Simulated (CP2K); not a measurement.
# HF-D4/DZVP-GTH (core potential, admm exchange OPTX, admm type ADMMS, ngrids 5) run of H2O3 (trioxidane)

Aim: the vertical singlet–triplet gap of H2O3 (trioxidane) at HF-D4/DZVP-GTH (core potential, admm exchange OPTX, admm type ADMMS, ngrids 5), from 2 runs. 

The calculation is run with CP2K 2026.2.

5 further runs of the same task are left out: 2 that didn't finish, 3 set aside as unsound or not needed. Runs told in other sessions of the task aren't counted.

## 1. The system as given

H2O3: 5 atoms, total charge 0, spin state singlet. SMILES: `OOO`. The shape is that of a PBE0-D4/def2-TZVP optimisation. This is a higher conformer, about 11 kJ/mol above the lowest found by a separate search.

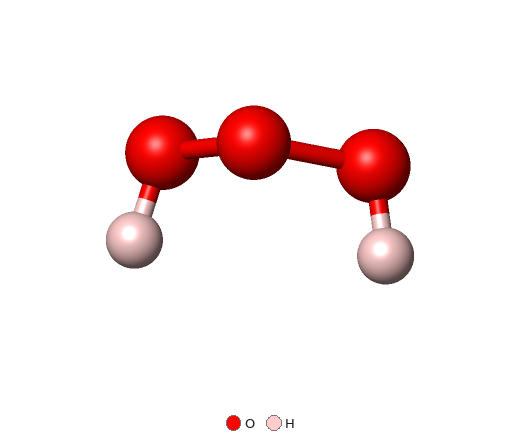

The structure, seen from a chosen angle (oxygen red, hydrogen pink).

## 2. Energy and gradient at HF-D4/DZVP-GTH (core potential, admm exchange OPTX, admm type ADMMS, ngrids 5)

job.inp reads:

```
&GLOBAL
  PROJECT job
  RUN_TYPE ENERGY_FORCE
  PRINT_LEVEL MEDIUM
&END GLOBAL

&FORCE_EVAL
  METHOD Quickstep
  &DFT
    BASIS_SET_FILE_NAME GTH_BASIS_SETS
    BASIS_SET_FILE_NAME BASIS_ADMM
    POTENTIAL_FILE_NAME POTENTIAL_UZH
    &QS
      METHOD GAPW
      EPS_DEFAULT 1.0E-10
    &END QS
    &MGRID
      CUTOFF 280
      REL_CUTOFF 50
      NGRIDS 5
    &END MGRID
    &POISSON
      PERIODIC NONE
      POISSON_SOLVER MULTIPOLE
    &END POISSON
    &SCF
      SCF_GUESS ATOMIC
      EPS_SCF 5.0E-07
      MAX_SCF 150
      ADDED_MOS 5
      &DIAGONALIZATION
        ALGORITHM STANDARD
      &END DIAGONALIZATION
      &MIXING
        METHOD DIRECT_P_MIXING
        ALPHA 0.4
      &END MIXING
    &END SCF
    &XC
      &XC_FUNCTIONAL NONE
      &END XC_FUNCTIONAL
      &HF
        FRACTION 1
        &SCREENING
          EPS_SCHWARZ 1.0E-09
        &END SCREENING
        &MEMORY
          MAX_MEMORY 1050
        &END MEMORY
      &END HF
      &VDW_POTENTIAL
        POTENTIAL_TYPE PAIR_POTENTIAL
        &PAIR_POTENTIAL
          TYPE DFTD4
          REFERENCE_FUNCTIONAL HF
        &END PAIR_POTENTIAL
      &END VDW_POTENTIAL
    &END XC
    &AUXILIARY_DENSITY_MATRIX_METHOD
      ADMM_TYPE ADMMS
      EXCH_CORRECTION_FUNC OPTX
    &END AUXILIARY_DENSITY_MATRIX_METHOD
    &PRINT
      &MOMENTS
        PERIODIC F
        REFERENCE COM
        MAX_MOMENT 1
      &END MOMENTS
      &MO ON
        ENERGIES T
        OCCUPATION_NUMBERS T
        NDIGITS 6
        &EACH
          QS_SCF 0
        &END EACH
        ADD_LAST NUMERIC
      &END MO
      &HIRSHFELD OFF
      &END HIRSHFELD
    &END PRINT
  &END DFT
  &SUBSYS
    &CELL
      ABC 9.5 8.5 8.5
      PERIODIC NONE
    &END CELL
    &COORD
      O     -0.968320    -0.699970    -0.146130
      O     -0.133650    -0.043580     0.770240
      O      1.173090    -0.066850     0.261080
      H     -1.310410     0.028200    -0.685190
      H      1.239280     0.782200    -0.199990
    &END COORD
    &TOPOLOGY
      &CENTER_COORDINATES
      &END CENTER_COORDINATES
    &END TOPOLOGY
    &KIND O
      BASIS_SET ORB DZVP-GTH-q6
      BASIS_SET AUX_FIT cFIT3
      POTENTIAL GTH-PBE0-q6
    &END KIND
    &KIND H
      BASIS_SET ORB DZVP-GTH-q1
      BASIS_SET AUX_FIT cFIT3
      POTENTIAL GTH-PBE0-q1
    &END KIND
  &END SUBSYS
  &PRINT
    &FORCES ON
    &END FORCES
  &END PRINT
&END FORCE_EVAL
```

Run with:

```sh
$ OMP_NUM_THREADS=1 cp2k.psmp job.inp > job.out
```

The program printed, cut to the lines that bear on the results:

```text
CP2K| version string:                                       CP2K version 2026.2
[...]
 GLOBAL| Method name                                                        CP2K
[...]
 GLOBAL| Run type                                                   ENERGY_FORCE
[...]
 DFT| Spin restricted Kohn-Sham (RKS) calculation                            RKS
 DFT| Multiplicity                                                             1
[...]
 DFT| Charge                                                                   0
[...]
 QS| Method:                                                                GAPW
[...]
 QS| Density cutoff [a.u.]:                                                140.0
[...]
 QS| Relative density cutoff [a.u.]:                                        25.0
[...]
                             - Atoms:                                          5
[...]
                             - Spherical basis functions:                     49
[...]
 Number of electrons:                                                         20
[...]
     1 P_Mix/Diag. 0.40E+00    0.7     1.22338291       -45.8826323670 -4.59E+01
[...]
    22 DIIS/Diag.  0.18E-06    0.6     0.00000027       -48.1492549818 -3.69E-13
  *** SCF run converged in    22 steps ***
[...]
  Overlap energy of the core charge distribution:               0.00000005627718
  Self energy of the core charge distribution:               -126.30399764429583
  Core Hamiltonian energy:                                     36.07048206853646
  Hartree energy:                                              61.63654249428398
  Exchange-correlation energy:                                 -0.80647382502781
  Hartree-Fock Exchange energy:                               -10.21338392063799
  Dispersion energy:                                           -0.00611469418961
[...]
                     Mulliken Population Analysis
 #  Atom  Element  Kind  Atomic population                           Net charge
       1     O        1          6.246573                             -0.246573
       2     O        1          6.128554                             -0.128554
       3     O        1          6.246658                             -0.246658
       4     H        2          0.689049                              0.310951
       5     H        2          0.689166                              0.310834
 # Total charge                             20.000000                  0.000000
[...]
  Dipole moment [Debye]
    X= -0.4613157E+00 Y=  0.3064352E+01 Z= -0.2345616E+01  Total=      3.8865126
  Decoupling Energy:                                               0.0009207095
 ENERGY| Total FORCE_EVAL ( QS ) energy [hartree]            -48.149254981774483
 FORCES| Atomic forces [hartree/bohr]
 FORCES|   Atom     x               y               z               |f|
 FORCES|      1 -1.88724923E-04 -5.54026139E-02 -1.69214635E-02   5.79294499E-02
 FORCES|      2 -2.02315889E-02  1.85777257E-02  7.76064720E-02   8.23238336E-02
 FORCES|      3  3.50950527E-02 -4.50512329E-02 -1.02624272E-02   5.80223553E-02
 FORCES|      4 -2.68036026E-02  3.51906003E-02 -2.89855565E-02   5.28864250E-02
 FORCES|      5  1.21741997E-02  4.67234648E-02 -2.15297033E-02   5.28660707E-02
 FORCES| Sum     4.53359873E-05  3.79440799E-05 -9.26785960E-05
 FORCES| Total atomic force                                       1.09929191E-04
[...]
```

Run time: 15 s. Hardware: 1 thread of Arm Neoverse V2, shared host; peak memory 0.48 GiB.

## 3. The triplet, same level

run.inp reads:

```
&GLOBAL
 PROJECT_NAME run
 RUN_TYPE ENERGY_FORCE
 PRINT_LEVEL MEDIUM
&END GLOBAL
&FORCE_EVAL
 METHOD QS
 &DFT
  BASIS_SET_FILE_NAME GTH_BASIS_SETS
  BASIS_SET_FILE_NAME BASIS_ADMM
  POTENTIAL_FILE_NAME POTENTIAL_UZH
  CHARGE 0
  MULTIPLICITY 3
  UNRESTRICTED_KOHN_SHAM T
  ! Quickstep
  &QS
   METHOD GAPW
   EPS_DEFAULT 1.0E-10
  &END QS
  &MGRID
   CUTOFF 280
   REL_CUTOFF 50
   NGRIDS 5
  &END MGRID
  &POISSON
   PERIODIC NONE
   POISSON_SOLVER MULTIPOLE
  &END POISSON
  ! SCF settings
  &SCF
   SCF_GUESS ATOMIC
   EPS_SCF 1.0E-06
   MAX_SCF 40
   &OT ON
    MINIMIZER CG
    PRECONDITIONER FULL_ALL
   &END OT
   &OUTER_SCF
    EPS_SCF 1.0E-06
    MAX_SCF 5
   &END OUTER_SCF
  &END SCF
  &XC
   &XC_FUNCTIONAL NONE
   &END XC_FUNCTIONAL
   ! exact exchange
   &HF
    FRACTION 1
    &SCREENING
     EPS_SCHWARZ 1.0E-09
     SCREEN_ON_INITIAL_P F
    &END SCREENING
    &INTERACTION_POTENTIAL
     POTENTIAL_TYPE COULOMB
    &END INTERACTION_POTENTIAL
    &MEMORY
     MAX_MEMORY 1050
    &END MEMORY
   &END HF
   &VDW_POTENTIAL
    POTENTIAL_TYPE PAIR_POTENTIAL
    &PAIR_POTENTIAL
     TYPE DFTD4
     REFERENCE_FUNCTIONAL HF
    &END PAIR_POTENTIAL
   &END VDW_POTENTIAL
  &END XC
  &AUXILIARY_DENSITY_MATRIX_METHOD
   ADMM_TYPE ADMMS
   EXCH_CORRECTION_FUNC OPTX
  &END AUXILIARY_DENSITY_MATRIX_METHOD
  &PRINT
   &MOMENTS
    PERIODIC F
    REFERENCE COM
    MAX_MOMENT 1
   &END MOMENTS
   &MO_CUBES
    NLUMO 2
    NHOMO -1
    WRITE_CUBE F
   &END MO_CUBES
   &HIRSHFELD OFF
   &END HIRSHFELD
  &END PRINT
 &END DFT
 &SUBSYS
  ! box in angstrom
  &CELL
   ABC [angstrom] 9.5 8.5 8.5
   PERIODIC NONE
  &END CELL
  &COORD
   O     -0.968320    -0.699970    -0.146130
   O     -0.133650    -0.043580     0.770240
   O      1.173090    -0.066850     0.261080
   H     -1.310410     0.028200    -0.685190
   H      1.239280     0.782200    -0.199990
  &END COORD
  &TOPOLOGY
   &CENTER_COORDINATES
   &END CENTER_COORDINATES
  &END TOPOLOGY
  &KIND O
   BASIS_SET ORB DZVP-GTH-q6
   BASIS_SET AUX_FIT cFIT3
   POTENTIAL GTH-PBE0-q6
  &END KIND
  &KIND H
   BASIS_SET ORB DZVP-GTH-q1
   BASIS_SET AUX_FIT cFIT3
   POTENTIAL GTH-PBE0-q1
  &END KIND
 &END SUBSYS
 &PRINT
  &FORCES ON
  &END FORCES
 &END PRINT
&END FORCE_EVAL
```

Run with:

```sh
$ OMP_NUM_THREADS=1 cp2k.psmp -i run.inp > run.out 2>&1
```

The program printed, cut to the lines that bear on the results:

```text
CP2K| version string:                                       CP2K version 2026.2
[...]
 GLOBAL| Method name                                                        CP2K
[...]
 GLOBAL| Run type                                                   ENERGY_FORCE
[...]
 DFT| Spin unrestricted (spin-polarized) Kohn-Sham calculation               UKS
 DFT| Multiplicity                                                             3
[...]
 DFT| Charge                                                                   0
[...]
 QS| Method:                                                                GAPW
[...]
 QS| Density cutoff [a.u.]:                                                140.0
[...]
 QS| Relative density cutoff [a.u.]:                                        25.0
[...]
                             - Atoms:                                          5
[...]
                             - Spherical basis functions:                     49
[...]
 Number of electrons:                                                         11
[...]
     1 OT CG       0.15E+00    1.6     0.08933059       -46.1687837177 -4.62E+01
[...]
    26 OT CG       0.66E+00    1.6     0.00000080       -47.9651434154 -4.68E-10
  *** SCF run converged in    26 steps ***
[...]
  Overlap energy of the core charge distribution:               0.00000005627718
  Self energy of the core charge distribution:               -126.30399764429583
  Core Hamiltonian energy:                                     36.61587531371207
  Hartree energy:                                              61.35828749423651
  Exchange-correlation energy:                                 -0.81785014813694
  Hartree-Fock Exchange energy:                               -10.30387090905426
  Dispersion energy:                                           -0.00611469418961
[...]
  Dipole moment [Debye]
    X= -0.8011050E+00 Y=  0.3431873E+01 Z= -0.1178284E+01  Total=      3.7158951
[...]
 HOMO - LUMO gap [eV] :   14.260437
[...]
 ENERGY| Total FORCE_EVAL ( QS ) energy [hartree]            -47.965143415682121
[...]
```

Wall time 2.9 min (1 thread of Arm Neoverse V2, shared host); peak memory 0.58 GiB.

## 4. Outcome

At HF-D4/DZVP-GTH (core potential, admm exchange OPTX, admm type ADMMS, ngrids 5):

| quantity | value |
| --- | --- |
| singlet: total energy | -48.14925 Eh |
| singlet: dipole moment | 3.89 D |
| singlet: HOMO energy | -13.95 eV |
| singlet: LUMO energy | 4.67 eV |
| singlet: HOMO–LUMO gap | 18.62 eV |
| singlet: dispersion energy | -16.05 kJ/mol |
| singlet: largest force on an atom | 4.233 eV/Å |
| triplet: total energy | -47.96514 Eh |
| triplet: dipole moment | 3.72 D |
| triplet: HOMO energy (highest over α and β) | -8.35 eV |
| triplet: LUMO energy (lowest over α and β) | 1.13 eV |
| triplet: dispersion energy | -16.05 kJ/mol |
| triplet: ⟨S²⟩ | 2.068 |
| triplet: largest force on an atom | 10.458 eV/Å |
| vertical energy of the triplet above the singlet | 5.010 eV |

At this shape the triplet lies 5.01 eV (116 kcal/mol) above the singlet. The largest force (singlet) is 4.23 eV/Å: too large for a shape near rest, so the state, the set-up or the gradient is in doubt.
